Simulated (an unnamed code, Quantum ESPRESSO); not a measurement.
# graphene, 1 layer: the dipole at a withheld member of a series

How the rows were computed: Quantum ESPRESSO 7.5, PBE, GBRV ultrasoft. Cell and atoms are relaxed without a field with a D3(BJ) correction and then held. Sawtooth field with dipole correction, 17 Å of vacuum in the starting cell, Fermi-Dirac smearing of 0.002 Ry; bands along a path at each field. The mesh is dense, to resolve K. The series steps the field along the normal.

```
field along the normal  dipole (e Å)
                 0 V/Å        0.0000
              0.05 V/Å        0.0030
               0.2 V/Å        0.0121
               0.3 V/Å        0.0181
               0.4 V/Å        0.0242
```

One more run was made and is withheld. What is the dipole at 0.1 V/Å?

**Worked estimate.** The rows at 0.05 V/Å and 0.2 V/Å give a slope of (0.0121 − (0.0030))/(0.2 − (0.05)) = 0.06067, so a straight line gives 0.0060 e Å. A parabola through these and the row at 0 V/Å gives 0.0060 e Å.

**The withheld run.** 0.0060 e Å. The line misses by 0.0000 and the parabola by 0.0000 e Å. Both misses are under 5 % of the step from the nearer row.

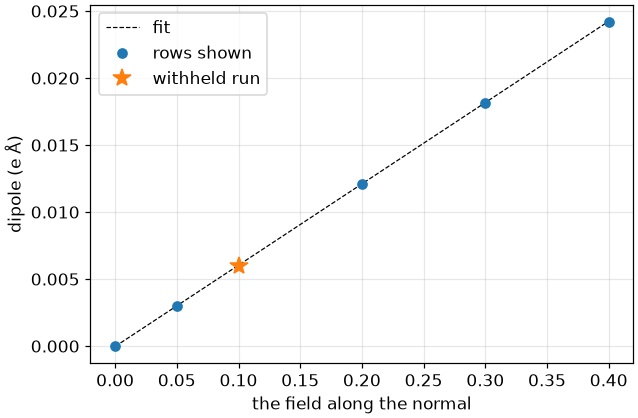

The rows shown, the fit and the withheld run.

Caveats: Ions are held; semilocal gaps are too small; in strong fields empty levels can belong to the vacuum; one stacking. Members without a usable value, or on the other side of zero field or charge, are not listed.

Measured cost of this study's runs, whether or not they are used above (PBE, C, 2 atoms), all on 4 MPI ranks of AMD EPYC 9B14 (Zen 4), shared host:

| program | run | k-mesh | cutoff | runs | wall time |
| --- | --- | --- | --- | --- | --- |
| Quantum ESPRESSO's pw.x | SCF | 30×30×1 | 40 Ry | 11 | 15 to 18 s each |
| Quantum ESPRESSO's pp.x | post-processing | – | – | 11 | 1.1 s each |
| Quantum ESPRESSO's pw.x | bands at fixed density | – | 40 Ry | 11 | 4.8 to 5.3 s each |

Each time is that of one step. Some steps read the files of earlier runs, which need not all be listed here.

[Logs are printed without paths, hosts, clocks, repeated set-up lines and the standing remarks that a program may print on its own settings, such as how far it seeks lower states.]
